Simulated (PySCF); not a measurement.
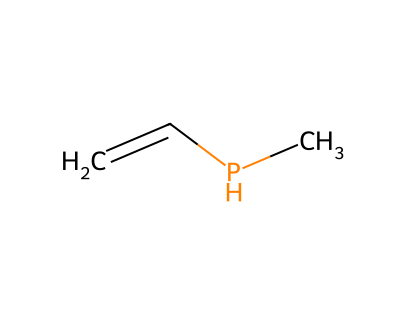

A structural formula.

Transcribe the drawing into SMILES.

C=CPC

Give the formula, hydrogens included.

C3H7P.

An optimisation with PBE0-D3(BJ)/def2-SVP gave a structure of which point group?

C1. Other conformers may differ.

More results for the same structure follow; atom numbers are the same in all pictures, views and colours differ. The computed structure is the end point of a PBE0-D3(BJ)/def2-SVP optimisation. No frequency run is at hand to confirm it as a minimum.

**Geometry**

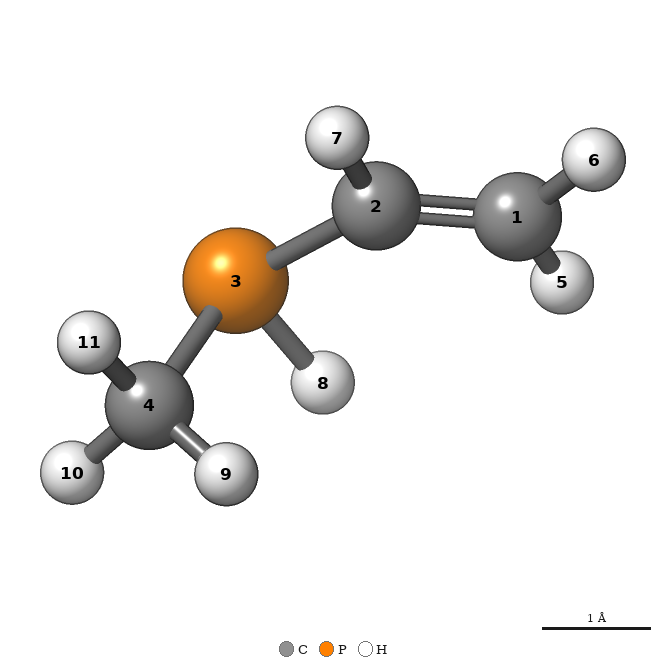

Atoms carry their numbers in the input. No frequency run is at hand to confirm it as a minimum.

How are the neighbours of atom 4 arranged?

C4 has 4 neighbours (P3 at 1.86, H9 at 1.10, H10 at 1.10, H11 at 1.10 Å); the arrangement is tetrahedral.

How are the neighbours of atom 1 arranged?

C1 has 3 neighbours (C2 at 1.34, H5 at 1.10, H6 at 1.09 Å); the arrangement is trigonal planar.

Describe the coordination of atom 2.

C2 has 3 neighbours (C1 at 1.34, P3 at 1.82, H7 at 1.10 Å); the arrangement is trigonal planar.

How are the neighbours of atom 3 arranged?

P3 has 3 neighbours (C2 at 1.82, C4 at 1.86, H8 at 1.43 Å); the arrangement is trigonal pyramidal.

What is the dihedral angle C1–C2–P3–C4?

118° in size, that is anticlinal.

**Levels of theory compared**

No frequency run is at hand to confirm it as a minimum. Program: PySCF 2.14.0.

At this fixed geometry, give HOMO–LUMO gap (eV) at these levels: B97-2/pcSseg-2; BHandHLYP/pcSseg-2; CAM-B3LYP/pcSseg-2; LC-wPBE/pcSseg-2; PBE0/6-311+G(2d,p); PBE0/6-31G; PBE0/6-31G*; PBE0/STO-3G; PBE0/def2-SVP; PBE0/def2-TZVP; WP04/pcSseg-2; ωB97X-D/pcSseg-2.

```csv
level,HOMO–LUMO gap (eV)
B97-2/pcSseg-2,5.97
BHandHLYP/pcSseg-2,8.19
CAM-B3LYP/pcSseg-2,8.58
LC-wPBE/pcSseg-2,11.03
"PBE0/6-311+G(2d,p)",6.20
PBE0/6-31G,6.60
PBE0/6-31G*,6.57
PBE0/STO-3G,7.71
PBE0/def2-SVP,6.46
PBE0/def2-TZVP,6.28
WP04/pcSseg-2,5.44
ωB97X-D/pcSseg-2,9.82
```

**NMR shielding**

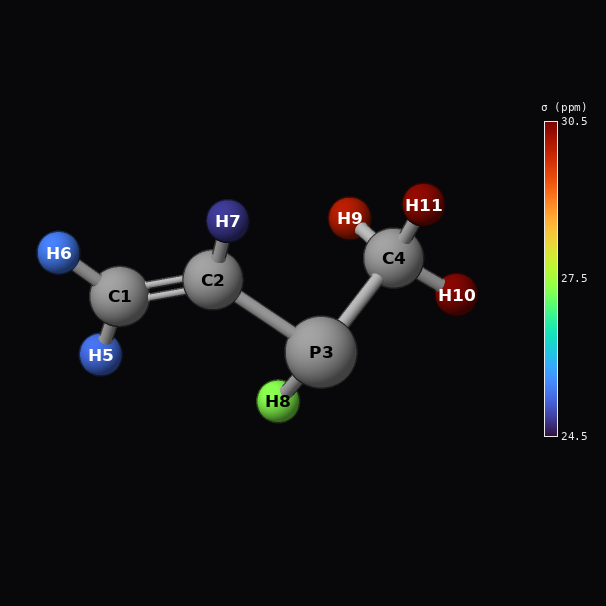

Atoms are coloured by their isotropic NMR shieldings (H only, the others grey). No frequency run is at hand to confirm it as a minimum. Method: GIAO LC-wPBE/pcSseg-2 NMR shielding, non-relativistic, gas phase (PySCF 2.14.0).

Give the isotropic NMR shieldings of the H atoms atom by atom.

| atom | σ (ppm) |
| --- | --- |
| H5 | 25.31 |
| H6 | 25.43 |
| H7 | 24.83 |
| H8 | 27.29 |
| H9 | 30.01 |
| H10 | 30.41 |
| H11 | 30.34 |

**Charges**

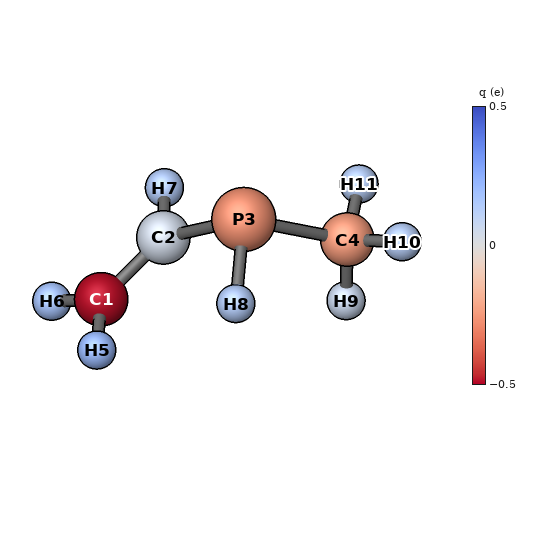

Atoms are coloured by their ESP-fitted charges. No frequency run is at hand to confirm it as a minimum. Method: PBE0/def2-TZVP, gas phase (PySCF 2.14.0).

Which atom carries the highest charge (most positive or least negative)?

H5 (0.20 e).

And the lowest?

C1 (−0.49 e).

List the ESP-fitted charges.

```csv
atom,value (e)
C1,−0.49
C2,0.04
P3,−0.26
C4,−0.24
H5,0.20
H6,0.17
H7,0.13
H8,0.13
H9,0.07
H10,0.12
H11,0.12
```

Timing: 13 timed runs behind this (inputs of 11 atoms) took 2.2 to 42 s of wall time each (median 17 s), on one thread of Arm Neoverse V1. Among them: PBE0/STO-3G NMR shielding, 2.2 s; PBE0/6-31G* NMR shielding, 5 s; PBE0-D3(BJ)/def2-SVP geometry optimisation, 16 s; WP04/pcSseg-2 NMR shielding, 21 s; wB97X-D/pcSseg-2 NMR shielding, 33 s; LC-wPBE/pcSseg-2 NMR shielding, 42 s. The times give a sense of scale, and aren't a controlled comparison. The hosts were shared with other jobs, which can slow a run.
